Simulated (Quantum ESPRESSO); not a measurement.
# ScAlN₂: zone-centre modes as displacements

ScAlN₂, trigonal, space group R3̄m (No. 166), with a = 3.032 Å and c = 14.681 Å. Drawn are three of the zone-centre modes. The arrows give direction and relative size of each atom's displacement. Modes computed with PBEsol in Quantum ESPRESSO (a plane-wave cutoff of 612 eV and 9 × 9 × 9 k-points), at the computed lattice constants.

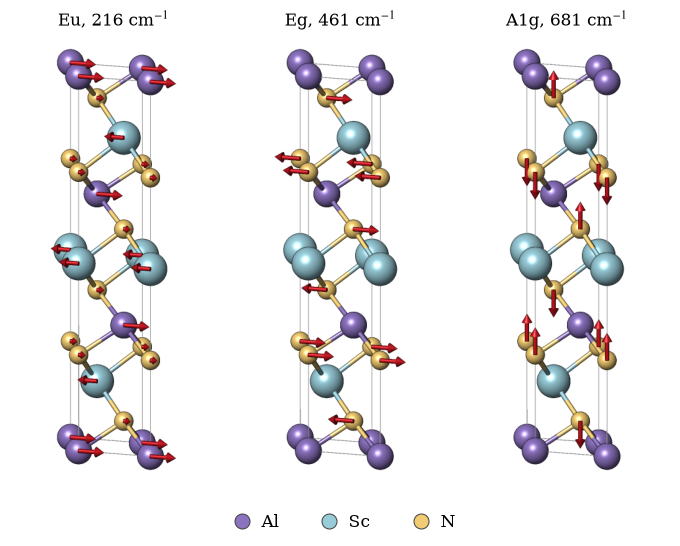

- The Eu mode at 216 cm⁻¹ is twofold, so the motion can also point elsewhere; in it Al has 48 % of the kinetic energy.
- The Eg mode at 461 cm⁻¹ is twofold, so the motion can also point elsewhere; in it only N atoms move. It absorbs no infrared light.
- The A1g mode at 681 cm⁻¹: the Al atom and the Sc atom stay at rest and the N atoms move. It absorbs no infrared light.

This is a hypothetical crystal: its structure was drawn up for calculations, not measured.

Wall times in the study that this comes from, which may hold more runs than are used here (PBEsol, ScAlN2, 4 atoms, k-mesh 9×9×9, cutoff 45 Ry), on shared hosts:

| program | run | hardware | wall time |
| --- | --- | --- | --- |
| Quantum ESPRESSO's pw.x | SCF | 4 MPI ranks of Arm Neoverse V2 | 28 s |
| Quantum ESPRESSO's ph.x | phonons by linear response | 4 MPI ranks of Arm Neoverse V2 | 13 min |
| Quantum ESPRESSO's dynmat.x | zone-centre modes, IR and Raman | 1 thread of Arm Neoverse V2 | 0.47 s |

Each time is that of one step. Some steps read the files of earlier runs, which need not all be listed here.

[This study's Quantum ESPRESSO runs used version 7.5.]
